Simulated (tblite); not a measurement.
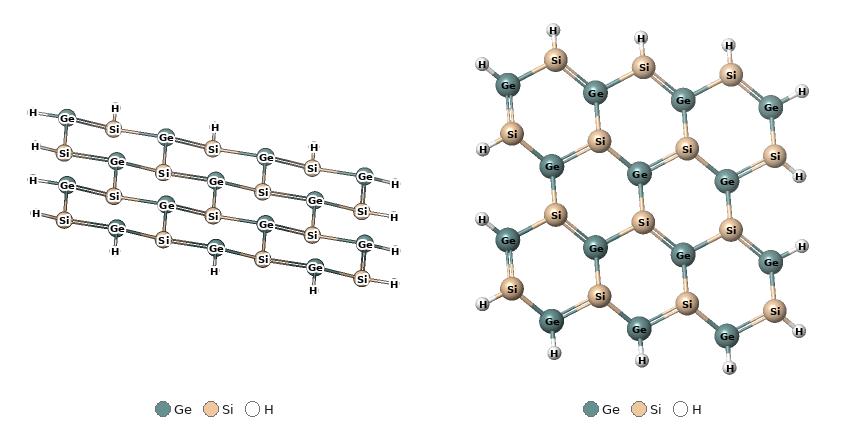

Two views of one molecule.

Geometry: a distorted geometry made from a computed force field structure, not a minimum.

Description:

The molecule is Ge14H14Si14. SMILES: `[SiH]1=[GeH][SiH]=[Ge]2[Si]3=[GeH][SiH]=[GeH][Si]4=[GeH][Si]5=[GeH][SiH]=[GeH][Si]6=[Ge]5[Si](=[Ge]43)[Ge]3=[Si]2[Ge]1=[SiH][Ge]1=[SiH][GeH]=[SiH][Ge]6=[Si]13`. Among its groups: Si–H bond.

Cost: the GFN1-xTB geometry optimisation behind this (42 atoms in its input) needed 16 s of wall time on 4 threads of Arm Neoverse V2, with a peak memory of 0.17 GiB. The host was shared, so the time is rough.
